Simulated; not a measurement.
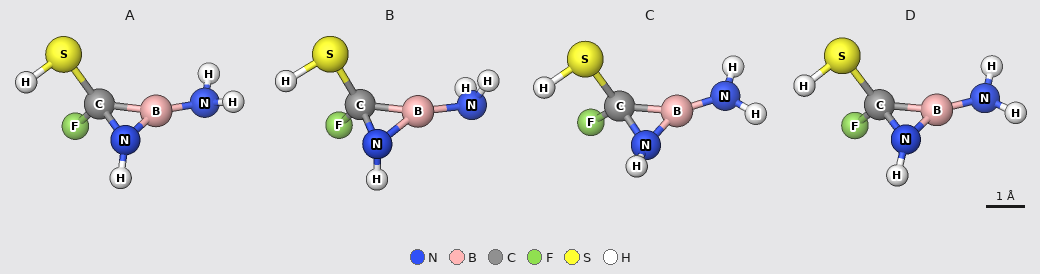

4 geometries from one relaxation of CH$_{4}$BFN$_{2}$S, in shuffled order. Style: ball-and-stick. Shown at a tilt.

The run was meant to prepare an end point of a later path (inversion) calculation, from a guessed geometry; whether the relaxed structure still is that end point isn't judged here.

Computed with RKS B3LYP-D4/def2-mTZVP. (no spin polarisation; force threshold 0.015 eV/Å; at most 40 steps)

Order the frames from highest to lowest energy.

Answer. B, A, D, C. They are steps 0, 3, 5, 20, at +1.922 eV, +0.336 eV, +0.069 eV relative to the last. After 17 accepted moves (20 points after the start) the energy has fallen by 1.922 eV. The largest force component goes from 4.1 to 0.0051 eV/Å. The line search rejected the trial steps at points 6, 12, 18 of the run, counted from 0. The largest move after the best rigid fit is that of an H atom, 0.94 Å. Largest moves by element: H 0.94 Å, N 0.43 Å, B 0.26 Å, F 0.24 Å, C 0.21 Å, S 0.20 Å. Near-neighbour distances that change, for instance: B–N 1.576 → 1.383 Å, B–N 1.552 → 1.385 Å, C–S 1.755 → 1.815 Å, H–N 1.058 → 1.008 Å. Among the angles between lasting bonds that change: B–N–H 109.5° → 150.8°, B–N–H 102.1° → 122.6°, B–N–H 105.8° → 123.6°. Cost: 77 s on 2 threads of Intel(R) Xeon(R) CPU @ 2.60GHz (Ice Lake) (shared host), peak memory 0.33 GiB.
